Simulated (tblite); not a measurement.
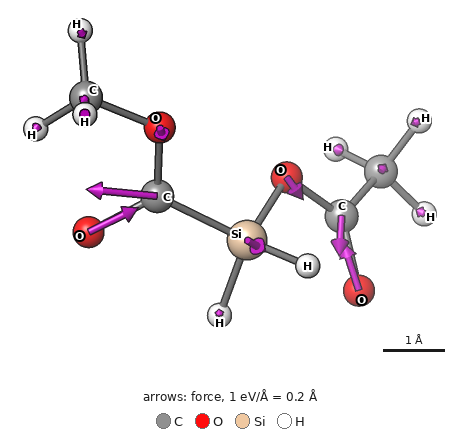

Starting geometry of C4H8O4Si with the computed forces as purple arrows. Style: ball-and-stick. Shown from a free direction.

All numbers below come from GFN2-xTB geometry optimisation, gas phase in tblite. 

Question: Is this structure relaxed? If not, where do the atoms go?

Answer: It isn't relaxed: the largest force vector, on a C atom, is 6.08 eV/Å. The final displacements have little in common with the starting forces (cosine between the two patterns 0.16). The atom that moves furthest after the best rigid fit is an H atom (1.37 Å). Largest moves by element: H 1.37 Å, O 1.15 Å, C 0.77 Å, Si 0.61 Å. Among the contacts that change: O–Si 1.737 → 1.651 Å, C–Si 1.830 → 1.913 Å, C–O 1.286 → 1.207 Å, C–O 1.411 → 1.336 Å. Among the angles between lasting bonds that change: O–C–Si 123.5° → 113.9°, C–Si–O 112.3° → 103.0°, O–C–C 121.4° → 112.4°. Among other motions, groups turn about C–Si by about 55°, C–O by about 45°, C–C by about 20°. Over 194 geometry steps the energy falls by 1.143 eV. Cost: 1.1 s on 1 thread of Arm Neoverse V2, with other jobs on the host.
